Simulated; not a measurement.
## GaH₅S: nudged elastic band (part 2 of 2)

The same run, continued: GaH₅S; RKS BHLYP-D4/def2-SVP. It belongs to a series of runs on one base structure; here: band between the two ends.

Geometry of the input (Å):
```
Ga -0.0422  0.1187  -0.0210
H  -0.5547  0.5511  1.4010
H  1.4823  0.2774  -0.3581
H  -1.0823  -0.0346  -1.1865
S  0.1010  -2.5055  0.5051
H  -1.1171  -2.6489  1.0480
H  0.7137  -2.4232  1.6954
```

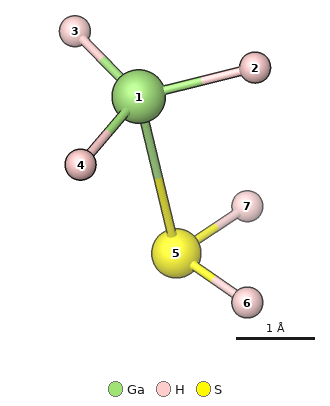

Figure 1. The structure as given in the input (ball-and-stick view, seen at an oblique angle; atoms are numbered from 1 in the order of the input). Sticks mark near contacts.

### What the program printed, continued
```
NEB iter  51: max|band force component| = 3.852e-2 eV/Å  barrier→ = 0.9494 eV  barrier← = 1.2703 eV  CI = image 4  Δτ_max = 0.0180 Å  (202 SCF iters)
NEB iter  52: max|band force component| = 6.538e-2 eV/Å  barrier→ = 0.9487 eV  barrier← = 1.2696 eV  CI = image 4  Δτ_max = 0.0217 Å  (205 SCF iters)
NEB iter  53: max|band force component| = 1.472e-1 eV/Å  barrier→ = 0.9484 eV  barrier← = 1.2692 eV  CI = image 4  Δτ_max = 0.0019 Å  (206 SCF iters)
NEB iter  54: max|band force component| = 4.185e-2 eV/Å  barrier→ = 0.9482 eV  barrier← = 1.2691 eV  CI = image 4  Δτ_max = 0.0024 Å  (165 SCF iters)
NEB iter  55: max|band force component| = 1.071e-1 eV/Å  barrier→ = 0.9483 eV  barrier← = 1.2691 eV  CI = image 4  Δτ_max = 0.0004 Å  (172 SCF iters)
NEB iter  56: max|band force component| = 8.249e-2 eV/Å  barrier→ = 0.9482 eV  barrier← = 1.2691 eV  CI = image 4  Δτ_max = 0.0006 Å  (151 SCF iters)
NEB iter  57: max|band force component| = 4.582e-2 eV/Å  barrier→ = 0.9482 eV  barrier← = 1.2691 eV  CI = image 4  Δτ_max = 0.0008 Å  (155 SCF iters)
the calculation of the forces begins
reference -63283.62447071 eV, -2325.6303041172 hartree; 26, 26 occupied and 49, 49 virtual orbitals, 789 factors
789 factors; integrals over basis functions are off by at most 1.1e-3 eV
mean field evaluation 2912: about -63282.3580 eV, gradient 4.5e-5 eV
mean field -63282.35798625 eV, -2325.5837616718 hartree, gradient 2.4e-5 eV, S^2 0.000000; 1 other end points of the search recorded, 0 dependent functions left out
the calculation of the forces begins
reference -63282.35814218 eV, -2325.5837674020 hartree; 26, 26 occupied and 49, 49 virtual orbitals, 789 factors
NEB iter  58: max|band force component| = 2.091e-2 eV/Å  barrier→ = 0.9482 eV  barrier← = 1.2691 eV  CI = image 4  Δτ_max = 0.0000 Å  (367 SCF iters)
```

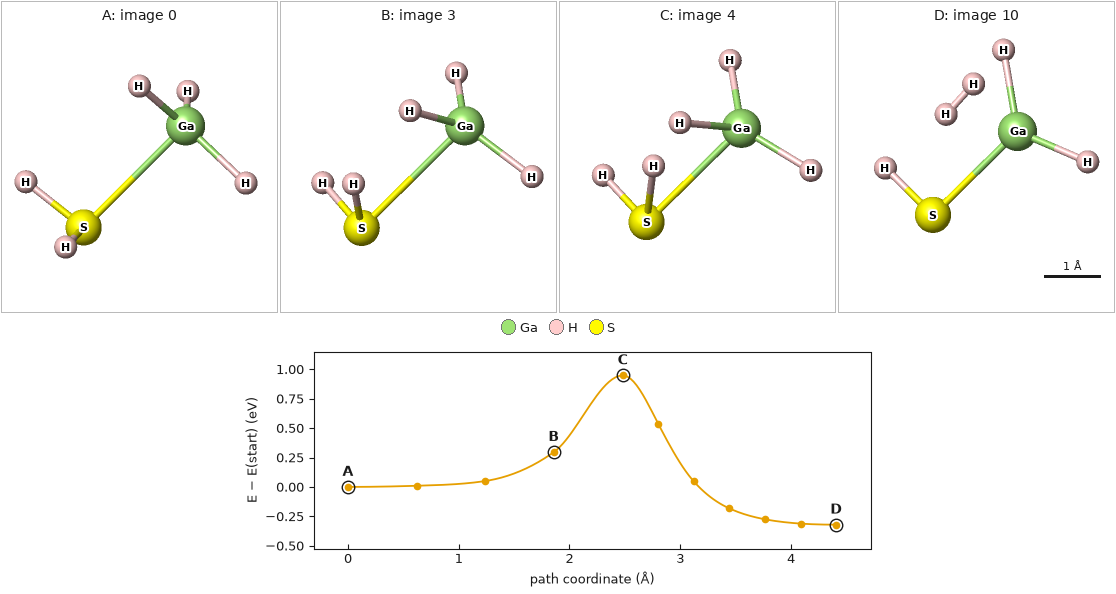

Figure 2. Images of the last band (counted from 0; ball-and-stick, seen at a tilt) above the energy along the path; the line is a cubic interpolation that uses the forces. The highest image is number 4, 0.948 eV above the start and 1.269 eV above the end (the climbing image); the end lies 0.321 eV below the start. The path is 4.41 Å long. The band converged in 58 iterations.

```
Total energy: -63282.52923141 eV, -2325.5900548155 hartree
Atom 0 at     0.101646    -0.227792    -0.104798 Å, force    -0.004489     0.012127     0.004733 eV/Å
Atom 1 at    -0.107655    -0.083542     1.609888 Å, force    -0.002051     0.004619    -0.003594 eV/Å
Atom 2 at     1.535137     0.235512    -0.461565 Å, force    -0.001772    -0.001905     0.003605 eV/Å
Atom 3 at    -1.273455    -0.035367    -0.792010 Å, force     0.001475     0.005468    -0.006784 eV/Å
Atom 4 at     0.268859    -2.568135     0.704707 Å, force     0.006482    -0.009777     0.000891 eV/Å
Atom 5 at    -1.045015    -2.819241     0.599082 Å, force    -0.002916    -0.000457     0.010003 eV/Å
Atom 6 at     0.021083    -1.166336     1.528496 Å, force     0.003272    -0.010076    -0.008856 eV/Å
Dipole moment:    -0.198346     0.033336     0.013512 e Å
this run last wrote the band of iteration 58 to [file]
```

### The last band as extended XYZ (Å, eV, eV/Å)
```
7
Properties=species:S:1:pos:R:3:forces:R:3 image=0 energy=-63283.47727
Ga   -0.0422    0.1187   -0.0210   -0.0008   0.0024   0.0010
H    -0.5547    0.5511    1.4010    0.0001   0.0002  -0.0013
H     1.4823    0.2774   -0.3581    0.0003   0.0001   0.0006
H    -1.0823   -0.0346   -1.1865   -0.0001   0.0004  -0.0008
S     0.1010   -2.5055    0.5051    0.0000  -0.0029  -0.0012
H    -1.1171   -2.6489    1.0480   -0.0018  -0.0002   0.0008
H     0.7137   -2.4232    1.6954    0.0022   0.0000   0.0009
7
Properties=species:S:1:pos:R:3:forces:R:3 image=1 energy=-63283.46739
Ga   -0.0070    0.1166   -0.0215    0.0002   0.0034   0.0014
H    -0.3541    0.5617    1.4459   -0.0092   0.0177  -0.0045
H     1.4637    0.2857   -0.5383    0.0011   0.0065   0.0028
H    -1.1770   -0.0629   -1.0529    0.0042  -0.0147  -0.0017
S     0.2285   -2.4946    0.5964   -0.0029   0.0012  -0.0064
H    -1.0746   -2.7741    0.7455   -0.0078   0.0162   0.0056
H     0.4210   -2.2973    1.9087    0.0144  -0.0302   0.0028
7
Properties=species:S:1:pos:R:3:forces:R:3 image=2 energy=-63283.42732
Ga    0.0512    0.0819   -0.0212   -0.0035   0.0273   0.0004
H    -0.1461    0.4899    1.4862   -0.0097   0.0873  -0.0175
H     1.4659    0.2623   -0.6674   -0.0073   0.0006  -0.0252
H    -1.2277   -0.0860   -0.9145    0.0132  -0.0023  -0.0233
S     0.2926   -2.5041    0.7241   -0.0055   0.0212  -0.0177
H    -0.9816   -2.8698    0.5211   -0.0038   0.0092  -0.0115
H     0.0464   -2.0391    1.9554    0.0165  -0.1433   0.0948
7
Properties=species:S:1:pos:R:3:forces:R:3 image=3 energy=-63283.18068
Ga    0.0710   -0.0068   -0.0259   -0.0337   0.2534   0.0918
H    -0.1371    0.2119    1.5348   -0.0296   0.3211  -0.0790
H     1.5129    0.2393   -0.5660   -0.0154  -0.0096  -0.1064
H    -1.2360   -0.0774   -0.8788    0.0497  -0.0133  -0.0980
S     0.2757   -2.5827    0.7570   -0.0107  -0.0228   0.0325
H    -1.0297   -2.8441    0.5958   -0.0099  -0.0150   0.0039
H     0.0438   -1.6051    1.6668    0.0496  -0.5138   0.1552
7
Properties=species:S:1:pos:R:3:forces:R:3 image=4 energy=-63282.52907
Ga    0.1016   -0.2278   -0.1048   -0.0045   0.0121   0.0047
H    -0.1077   -0.0835    1.6099   -0.0021   0.0046  -0.0036
H     1.5351    0.2355   -0.4616   -0.0018  -0.0019   0.0036
H    -1.2735   -0.0354   -0.7920    0.0015   0.0055  -0.0068
S     0.2689   -2.5681    0.7047    0.0065  -0.0098   0.0009
H    -1.0450   -2.8192    0.5991   -0.0029  -0.0005   0.0100
H     0.0211   -1.1663    1.5285    0.0033  -0.0101  -0.0089
7
Properties=species:S:1:pos:R:3:forces:R:3 image=5 energy=-63282.93997
Ga    0.1242   -0.3712   -0.1783    0.1226  -0.8758  -0.4678
H    -0.1087   -0.1254    1.6846   -0.0236  -0.2065   0.4207
H     1.5261    0.2457   -0.4296   -0.0704   0.0442   0.1423
H    -1.2697   -0.0099   -0.7594    0.0165   0.0898   0.1389
S     0.2798   -2.6183    0.5783    0.0943  -0.2896  -0.6855
H    -1.0470   -2.8220    0.5794    0.0118  -0.0237  -0.0297
H    -0.0042   -0.9638    1.6088   -0.1512   1.2616   0.4812
7
Properties=species:S:1:pos:R:3:forces:R:3 image=6 energy=-63283.42878
Ga    0.1414   -0.5037   -0.2605    0.0586  -0.4643  -0.2956
H    -0.1003   -0.0677    1.7888   -0.0533   0.2436   0.3203
H     1.5095    0.2229   -0.4228   -0.0623  -0.0488   0.0512
H    -1.2575    0.0182   -0.7081    0.0469   0.0053   0.0863
S     0.2716   -2.6797    0.4112    0.0363  -0.1910  -0.5092
H    -1.0564   -2.8233    0.5521    0.0326  -0.0441  -0.0576
H    -0.0076   -0.8316    1.7230   -0.0588   0.4993   0.4046
7
Properties=species:S:1:pos:R:3:forces:R:3 image=7 energy=-63283.65861
Ga    0.1432   -0.5780   -0.3201    0.0090  -0.1146  -0.0910
H    -0.0802    0.0340    1.9060   -0.0194   0.1462   0.1508
H     1.5017    0.1715   -0.4483   -0.0126  -0.0624  -0.0236
H    -1.2546    0.0221   -0.6585    0.0156  -0.0200   0.0308
S     0.2545   -2.7360    0.2602    0.0085  -0.0803  -0.1908
H    -1.0648   -2.8586    0.4753    0.0129  -0.0556  -0.0799
H     0.0008   -0.7199    1.8692   -0.0141   0.1867   0.2037
7
Properties=species:S:1:pos:R:3:forces:R:3 image=8 energy=-63283.75201
Ga    0.1335   -0.6206   -0.3514   -0.0015  -0.0274  -0.0254
H    -0.0463    0.1453    2.0105   -0.0019   0.0684   0.0661
H     1.4999    0.1079   -0.4993    0.0013  -0.0337  -0.0271
H    -1.2643    0.0179   -0.6006   -0.0014  -0.0141   0.0095
S     0.2377   -2.7805    0.1556    0.0065  -0.0216  -0.0475
H    -1.0820   -2.9275    0.3465   -0.0061  -0.0386  -0.0652
H     0.0221   -0.6074    2.0224    0.0031   0.0669   0.0897
7
Properties=species:S:1:pos:R:3:forces:R:3 image=9 energy=-63283.78894
Ga    0.1138   -0.6574   -0.3700   -0.0013  -0.0077  -0.0070
H     0.0311    0.2576    2.1058   -0.0028   0.0134   0.0221
H     1.4854    0.0584   -0.5252    0.0006  -0.0126  -0.0127
H    -1.2858   -0.0077   -0.5722   -0.0007  -0.0033   0.0031
S     0.2146   -2.8199    0.0921    0.0005  -0.0067  -0.0107
H    -1.1111   -3.0013    0.1849   -0.0023  -0.0157  -0.0278
H     0.0527   -0.4946    2.1685    0.0061   0.0327   0.0330
7
Properties=species:S:1:pos:R:3:forces:R:3 image=10 energy=-63283.79814
Ga    0.0989   -0.6988   -0.3869   -0.0016   0.0006  -0.0051
H     0.0453    0.3668    2.1810    0.0034  -0.0188   0.0054
H     1.4775    0.0022   -0.5448    0.0002   0.0009   0.0031
H    -1.2971   -0.0278   -0.5356   -0.0010  -0.0003  -0.0003
S     0.1882   -2.8714    0.0048   -0.0027  -0.0038   0.0016
H    -1.1385   -3.0656    0.0437    0.0030   0.0012  -0.0009
H     0.1262   -0.3703    2.3216   -0.0012   0.0201  -0.0039
```

### Results in brief

- outcome: converged
- highest image above the start: 0.948 eV
- highest image above the end: 1.269 eV
- wall time: 31 min
- peak memory: 0.19 GiB

### Notes

Whether the highest image is a saddle point, and of what order, was not checked.

Hardware: one thread of Arm Neoverse N1. The host was shared, and the program was a development build.
